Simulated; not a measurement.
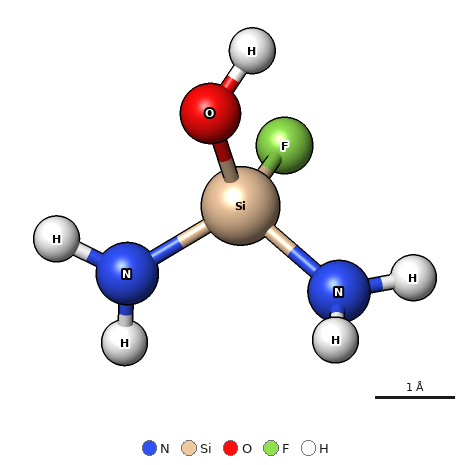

Figure 1. The input geometry (ball-and-stick view, seen at a tilt). Bond lengths as drawn: F–Si 1.60 Å, H–N 1.00 to 1.01 Å, H–O 0.96 Å, N–Si 1.68 to 1.69 Å and O–Si 1.64 Å.

**Geometry relaxation of SiN2H5OF**

The run: geometry relaxation of SiN2H5OF, SMILES N[Si](N)(O)F. Method and program: wB97X-V/def2-SVP, RKS.

The geometry comes from this level: PBE0-D4/def2-TZVP. Figures and captions count atoms from 1; the log counts them from 0 in places.

**The program's output**
```
The last accepted step is kept in runs//last_step.txt (removed where the run ends without a failure and the disk answers)
Functional definition: wB97X-V
  name "wB97X-V"
  parameter omega = 0.3/bohr
  parameter cx = 0.167
  parameter cx1 = 0.603
  parameter cx2 = 1.194
  parameter css0 = 0.556
  parameter css1 = -0.257
  parameter cos0 = 1.219
  parameter cos1 = -1.850
  parameter b = 6.0
  parameter c = 0.01
  exchange = spin_sum(e_x_unif_sr(omega)*poly(b97_u_x, 1 - cx, cx1, cx2)) + cx*exact_x_sr(omega) + exact_x_lr(omega)
  correlation = spin_sum(e_c_pw_same_spin*poly(b97_u_same, css0, css1))
      + integral(e_c_pw_opposite_spin*poly(b97_u_opposite, cos0, cos1)) + vv10(b, c)
1034 factors; integrals over basis functions are off by at most 3.6e-4 eV
312 factors; integrals over basis functions are off by at most 4.0e-7 eV
mean field evaluation 1: about -15687.2462 eV, gradient 6.7e1 eV
mean field evaluation 2: about -15689.5735 eV, gradient 5.8e1 eV
mean field evaluation 4: about -15695.4540 eV, gradient 1.9e0 eV
mean field evaluation 8: about -15695.4676 eV, gradient 4.5e-2 eV
mean field evaluation 16: about -15695.4676 eV, gradient 2.6e-5 eV
mean field -15695.46757937 eV, -576.7977947717 hartree, gradient 2.6e-5 eV, S^2 0.000000; 0 other end points of the search recorded, 0 dependent functions left out
the calculation of the forces begins
reference -15695.46757780 eV, -576.7977947142 hartree; 25, 25 occupied and 74, 74 virtual orbitals, 1034 factors
relax step   1: F+E_penalty+E_count = -15695.46757937 eV  Δ(F+E_penalty+E_count) = +0.000e0 eV  max|allowed force component| = 8.768e-1 eV/Å  Δτ_max = 0.0000 Å  (27 SCF iters, accepted)
these checks for a lower state are left out or cut short: starts, cluster_reference, orbital_swaps, neighbouring_geometries, increment
1034 factors; integrals over basis functions are off by at most 3.8e-4 eV
312 factors; integrals over basis functions are off by at most 4.1e-7 eV
mean field -15695.49756593 eV, -576.7988967575 hartree, gradient 4.5e-5 eV, S^2 0.000000; 0 other end points of the search recorded, 0 dependent functions left out
the calculation of the forces begins
reference -15695.49756436 eV, -576.7988966999 hartree; 25, 25 occupied and 74, 74 virtual orbitals, 1034 factors
relax step   2: F+E_penalty+E_count = -15695.49756593 eV  Δ(F+E_penalty+E_count) = -2.999e-2 eV  max|allowed force component| = 4.826e-1 eV/Å  Δτ_max = 0.0148 Å  (26 SCF iters, accepted)
these checks for a lower state are left out or cut short: starts, cluster_reference, orbital_swaps, neighbouring_geometries, increment
1034 factors; integrals over basis functions are off by at most 3.9e-4 eV
312 factors; integrals over basis functions are off by at most 4.1e-7 eV
mean field -15695.50606336 eV, -576.7992090324 hartree, gradient 3.7e-5 eV, S^2 0.000000; 0 other end points of the search recorded, 0 dependent functions left out
the calculation of the forces begins
reference -15695.50606179 eV, -576.7992089747 hartree; 25, 25 occupied and 74, 74 virtual orbitals, 1034 factors
relax step   3: F+E_penalty+E_count = -15695.50606336 eV  Δ(F+E_penalty+E_count) = -8.497e-3 eV  max|allowed force component| = 6.174e-2 eV/Å  Δτ_max = 0.0137 Å  (28 SCF iters, accepted)
these checks for a lower state are left out or cut short: starts, cluster_reference, orbital_swaps, neighbouring_geometries, increment
1034 factors; integrals over basis functions are off by at most 3.9e-4 eV
312 factors; integrals over basis functions are off by at most 4.1e-7 eV
mean field evaluation 32: about -15695.5062 eV, gradient 1.7e-5 eV
mean field -15695.50624107 eV, -576.7992155631 hartree, gradient 1.7e-5 eV, S^2 0.000000; 0 other end points of the search recorded, 0 dependent functions left out
the calculation of the forces begins
reference -15695.50623950 eV, -576.7992155054 hartree; 25, 25 occupied and 74, 74 virtual orbitals, 1034 factors
relax step   4: F+E_penalty+E_count = -15695.50624107 eV  Δ(F+E_penalty+E_count) = -1.777e-4 eV  max|allowed force component| = 2.313e-2 eV/Å  Δτ_max = 0.0028 Å  (24 SCF iters, accepted)
these checks for a lower state are left out or cut short: starts, cluster_reference, orbital_swaps, neighbouring_geometries, increment
1034 factors; integrals over basis functions are off by at most 3.9e-4 eV
312 factors; integrals over basis functions are off by at most 4.1e-7 eV
mean field -15695.50642239 eV, -576.7992222264 hartree, gradient 2.0e-5 eV, S^2 0.000000; 0 other end points of the search recorded, 0 dependent functions left out
the calculation of the forces begins
reference -15695.50642082 eV, -576.7992221687 hartree; 25, 25 occupied and 74, 74 virtual orbitals, 1034 factors
relax step   5: F+E_penalty+E_count = -15695.50642239 eV  Δ(F+E_penalty+E_count) = -1.813e-4 eV  max|allowed force component| = 3.016e-2 eV/Å  Δτ_max = 0.0069 Å  (25 SCF iters, accepted)
these checks for a lower state are left out or cut short: starts, cluster_reference, orbital_swaps, neighbouring_geometries, increment
1034 factors; integrals over basis functions are off by at most 3.9e-4 eV
312 factors; integrals over basis functions are off by at most 4.1e-7 eV
mean field -15695.50647009 eV, -576.7992239794 hartree, gradient 2.0e-5 eV, S^2 0.000000; 0 other end points of the search recorded, 0 dependent functions left out
the calculation of the forces begins
reference -15695.50646852 eV, -576.7992239218 hartree; 25, 25 occupied and 74, 74 virtual orbitals, 1034 factors
relax step   6: F+E_penalty+E_count = -15695.50647009 eV  Δ(F+E_penalty+E_count) = -4.770e-5 eV  max|allowed force component| = 1.360e-2 eV/Å  Δτ_max = 0.0039 Å  (24 SCF iters, accepted)
these checks for a lower state are left out or cut short: starts, cluster_reference, orbital_swaps, neighbouring_geometries, increment
1034 factors; integrals over basis functions are off by at most 3.9e-4 eV
312 factors; integrals over basis functions are off by at most 4.1e-7 eV
mean field -15695.50647740 eV, -576.7992242481 hartree, gradient 3.9e-5 eV, S^2 0.000000; 0 other end points of the search recorded, 0 dependent functions left out
the calculation of the forces begins
reference -15695.50647583 eV, -576.7992241904 hartree; 25, 25 occupied and 74, 74 virtual orbitals, 1034 factors
relax step   7: F+E_penalty+E_count = -15695.50647740 eV  Δ(F+E_penalty+E_count) = -7.311e-6 eV  max|allowed force component| = 1.887e-3 eV/Å  Δτ_max = 0.0016 Å  (21 SCF iters, accepted)
1034 factors; integrals over basis functions are off by at most 3.9e-4 eV
312 factors; integrals over basis functions are off by at most 4.1e-7 eV
mean field evaluation 64: about -15695.5065 eV, gradient 3.0e-4 eV
```

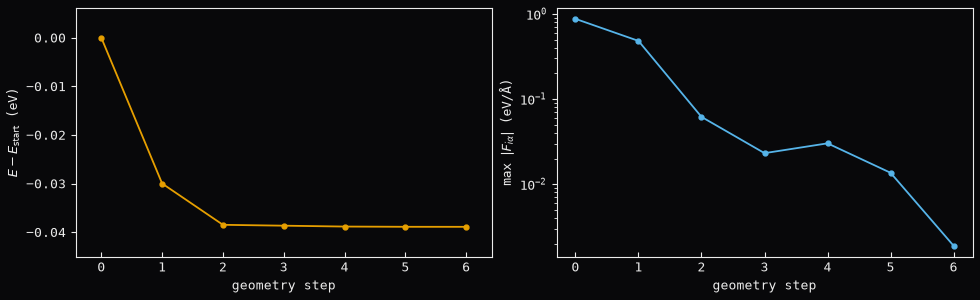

Figure 2. Progress of the relaxation, step by step (the first geometry is step 0 here and step 1 in the log).

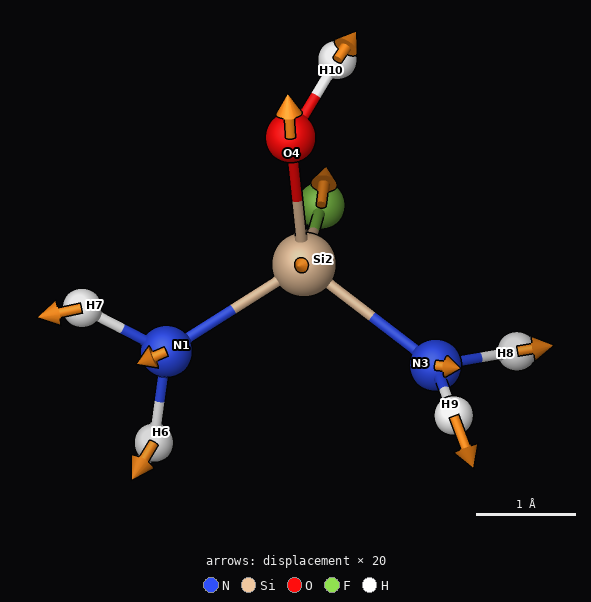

Figure 3. The starting structure with the displacements as orange arrows, magnified 20 times (ball-and-stick view, seen on its broad side). The two geometries are laid on each other by the best rigid fit. Over 6 geometry steps the energy falls by 0.039 eV. Largest force component: 0.88 eV/Å at the start, 0.0019 eV/Å at the end. The atom that moves furthest after the best rigid fit is H9 (0.030 Å). Largest moves by element: H 0.030 Å, F 0.026 Å, O 0.026 Å, N 0.018 Å, Si 0.007 Å. Among the contacts that change: Si2–F5 1.605 → 1.634 Å, Si2–O4 1.637 → 1.659 Å, Si2–N3 1.695 → 1.708 Å, N1–Si2 1.685 → 1.697 Å. (Atoms are counted from 1 in the order of the input.)

```
mean field -15695.50647740 eV, -576.7992242481 hartree, gradient 3.9e-5 eV, S^2 0.000000; 1 other end points of the search recorded, 0 dependent functions left out
the calculation of the forces begins
reference -15695.50647583 eV, -576.7992241904 hartree; 25, 25 occupied and 74, 74 virtual orbitals, 1034 factors
Total energy: -15695.50647583 eV, -576.7992241904 hartree
Atom 0 at    -0.423280     1.511164    -0.027687 Å, force    -0.000349    -0.001095    -0.000182 eV/Å
Atom 1 at     0.067265    -0.091203    -0.294661 Å, force     0.000586     0.000117    -0.000604 eV/Å
Atom 2 at    -0.485980    -1.075880     0.986767 Å, force     0.000336     0.001320     0.000071 eV/Å
Atom 3 at     1.694843     0.021888    -0.594413 Å, force     0.000124    -0.001851     0.001887 eV/Å
Atom 4 at    -0.550753    -0.838882    -1.609604 Å, force    -0.000643    -0.000555    -0.001079 eV/Å
Atom 5 at    -1.338429     1.740551     0.340426 Å, force    -0.000289     0.000167     0.000328 eV/Å
Atom 6 at     0.042598     2.295504    -0.468691 Å, force     0.000322    -0.000156     0.000220 eV/Å
Atom 7 at    -0.737814    -2.046152     0.836223 Å, force     0.000029     0.000280    -0.000076 eV/Å
Atom 8 at    -0.258632    -0.877384     1.954283 Å, force     0.000025     0.000166     0.000491 eV/Å
Atom 9 at     2.073181    -0.690807    -1.119743 Å, force    -0.000141     0.001607    -0.001055 eV/Å
Dipole moment:    -0.016100    -0.055591     0.258935 e Å
```

**Trajectory as extended XYZ (Å, eV, eV/Å), 7 frames, from step=1 to step=7**
```
10
Properties=species:S:1:pos:R:3:forces:R:3 step=1 energy=-15695.46758
N    -0.4158    1.4954   -0.0248    0.0043   0.0687   0.0679
Si    0.0634   -0.0964   -0.2983   -0.0547   0.3308   0.5820
N    -0.4887   -1.0651    0.9778   -0.1126  -0.0214   0.0542
O     1.6710    0.0226   -0.5851    0.6444   0.1731  -0.0338
F    -0.5539   -0.8271   -1.5866   -0.3897  -0.4793  -0.8768
H    -1.3283    1.7231    0.3273   -0.3718   0.1053   0.1588
H     0.0466    2.2720   -0.4641    0.1872   0.3181  -0.1658
H    -0.7412   -2.0271    0.8311   -0.1124  -0.3878  -0.0436
H    -0.2389   -0.8737    1.9325    0.0776   0.0740   0.3915
H     2.0688   -0.6749   -1.1069    0.1278  -0.1813  -0.1343
10
Properties=species:S:1:pos:R:3:forces:R:3 step=2 energy=-15695.49757
N    -0.4199    1.5038   -0.0268   -0.0387   0.1074   0.0165
Si    0.0641   -0.0950   -0.2989   -0.0342   0.1996   0.3812
N    -0.4880   -1.0714    0.9825   -0.0459  -0.0746   0.0917
O     1.6813    0.0207   -0.5901    0.3639   0.0546  -0.0532
F    -0.5562   -0.8322   -1.5976   -0.2123  -0.2615  -0.4826
H    -1.3367    1.7335    0.3325   -0.0685   0.0215   0.0342
H     0.0464    2.2866   -0.4664    0.0362   0.0627  -0.0313
H    -0.7444   -2.0392    0.8351   -0.0213  -0.0749  -0.0052
H    -0.2434   -0.8769    1.9450    0.0070   0.0122   0.0769
H     2.0799   -0.6811   -1.1123    0.0138  -0.0470  -0.0281
10
Properties=species:S:1:pos:R:3:forces:R:3 step=3 energy=-15695.50606
N    -0.4230    1.5105   -0.0277    0.0037  -0.0135  -0.0085
Si    0.0646   -0.0931   -0.2976   -0.0170   0.0155   0.0617
N    -0.4875   -1.0759    0.9868    0.0048   0.0053  -0.0128
O     1.6912    0.0201   -0.5941    0.0421   0.0228  -0.0056
F    -0.5596   -0.8376   -1.6098   -0.0049  -0.0151  -0.0309
H    -1.3393    1.7408    0.3368   -0.0043  -0.0035   0.0048
H     0.0438    2.2949   -0.4673    0.0052   0.0003  -0.0044
H    -0.7438   -2.0453    0.8389    0.0003  -0.0041  -0.0065
H    -0.2497   -0.8797    1.9523   -0.0016   0.0048   0.0029
H     2.0863   -0.6859   -1.1155   -0.0284  -0.0125  -0.0008
10
Properties=species:S:1:pos:R:3:forces:R:3 step=4 energy=-15695.50624
N    -0.4230    1.5108   -0.0277   -0.0017  -0.0016  -0.0033
Si    0.0650   -0.0924   -0.2963   -0.0104  -0.0056   0.0114
N    -0.4871   -1.0761    0.9869    0.0030   0.0006  -0.0019
O     1.6921    0.0205   -0.5943    0.0231   0.0211   0.0019
F    -0.5584   -0.8376   -1.6100    0.0070   0.0003  -0.0003
H    -1.3392    1.7409    0.3377    0.0026  -0.0027   0.0010
H     0.0436    2.2951   -0.4683    0.0007  -0.0040  -0.0003
H    -0.7422   -2.0458    0.8379    0.0017   0.0029  -0.0037
H    -0.2516   -0.8794    1.9529   -0.0030   0.0012  -0.0023
H     2.0838   -0.6871   -1.1160   -0.0231  -0.0122  -0.0026
10
Properties=species:S:1:pos:R:3:forces:R:3 step=5 energy=-15695.50642
N    -0.4232    1.5113   -0.0277   -0.0040   0.0042   0.0030
Si    0.0663   -0.0913   -0.2945   -0.0016  -0.0167  -0.0302
N    -0.4864   -1.0762    0.9869    0.0013   0.0002   0.0076
O     1.6936    0.0214   -0.5947    0.0045   0.0104   0.0080
F    -0.5544   -0.8378   -1.6098    0.0096   0.0079   0.0173
H    -1.3388    1.7409    0.3394    0.0047   0.0005  -0.0014
H     0.0429    2.2952   -0.4695   -0.0020  -0.0028   0.0022
H    -0.7390   -2.0463    0.8362    0.0012   0.0041   0.0004
H    -0.2557   -0.8786    1.9540   -0.0028  -0.0025  -0.0041
H     2.0777   -0.6899   -1.1174   -0.0107  -0.0054  -0.0028
10
Properties=species:S:1:pos:R:3:forces:R:3 step=6 energy=-15695.50647
N    -0.4233    1.5112   -0.0276   -0.0011   0.0021   0.0001
Si    0.0670   -0.0911   -0.2947   -0.0014  -0.0061  -0.0136
N    -0.4859   -1.0758    0.9868    0.0000  -0.0015   0.0021
O     1.6946    0.0219   -0.5947   -0.0007   0.0013   0.0041
F    -0.5518   -0.8385   -1.6099    0.0047   0.0043   0.0098
H    -1.3385    1.7405    0.3405    0.0022   0.0005  -0.0009
H     0.0425    2.2954   -0.4690   -0.0015  -0.0006   0.0014
H    -0.7378   -2.0461    0.8359    0.0002   0.0016   0.0014
H    -0.2579   -0.8776    1.9542   -0.0008  -0.0009  -0.0021
H     2.0742   -0.6911   -1.1186   -0.0017  -0.0006  -0.0025
10
Properties=species:S:1:pos:R:3:forces:R:3 step=7 energy=-15695.50648
N    -0.4233    1.5112   -0.0277   -0.0003  -0.0011  -0.0002
Si    0.0673   -0.0912   -0.2947    0.0006   0.0001  -0.0006
N    -0.4860   -1.0759    0.9868    0.0003   0.0013   0.0001
O     1.6948    0.0219   -0.5944    0.0001  -0.0019   0.0019
F    -0.5508   -0.8389   -1.6096   -0.0006  -0.0006  -0.0011
H    -1.3384    1.7406    0.3404   -0.0003   0.0002   0.0003
H     0.0426    2.2955   -0.4687    0.0003  -0.0002   0.0002
H    -0.7378   -2.0462    0.8362    0.0000   0.0003  -0.0001
H    -0.2586   -0.8774    1.9543    0.0000   0.0002   0.0005
H     2.0732   -0.6908   -1.1197   -0.0001   0.0016  -0.0011
```

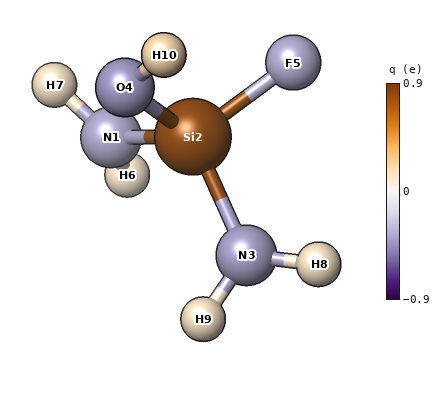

Figure 4. Mulliken charges, as the colour of each atom (ball-and-stick view, seen at a tilt; atoms are numbered from 1 in the order of the input). By element: N −0.40 to −0.39, Si +0.86, O −0.41, F −0.37 and H +0.13 to +0.19 e.

This output came from the following input.

**Input file**
```yaml
crystal:
  periodic: [false, false, false]
  atoms:
    - symbol: "N"
      position_ang: [-0.415800, 1.495400, -0.024800]
    - symbol: Si
      position_ang: [0.063400, -0.096400, -0.298300]
    - symbol: N
      position_ang: [-0.488700, -1.065100, 0.977800]
    - symbol: O
      position_ang: [1.671000, 0.022600, -0.585100]
    - symbol: F
      position_ang: [-0.553900, -0.827100, -1.586600]
    - symbol: H
      position_ang: [-1.328300, 1.723100, 0.327300]
    - symbol: H
      position_ang: [0.046600, 2.272000, -0.464100]
    - symbol: H
      position_ang: [-0.741200, -2.027100, 0.831100]
    - symbol: H
      position_ang: [-0.238900, -0.873700, 1.932500]
    - symbol: H
      position_ang: [2.068800, -0.674900, -1.106900]
basis:
  gaussian:
    orbitals: def2-SVP
relax: {}
hamiltonian:
  xc: {name: wB97X-V}
```

Launched with:
```bash
dft run molecule.yaml --threads 1 --pin off --max-ram 3480MiB --events-out events.jsonl --progress --plain --runs-dir runs
```

**Summary**

- outcome: converged
- total energy: −576.799224 hartree
- basis functions: 99
- largest force: 0.003 eV/Å
- SCF solution under orbital rotations: stable
- dipole moment: 1.27 D
- hardware: 1 thread of Arm Neoverse V2, 24 GiB of memory available, shared host
- wall time: 95 s
- peak memory: 0.3 GiB
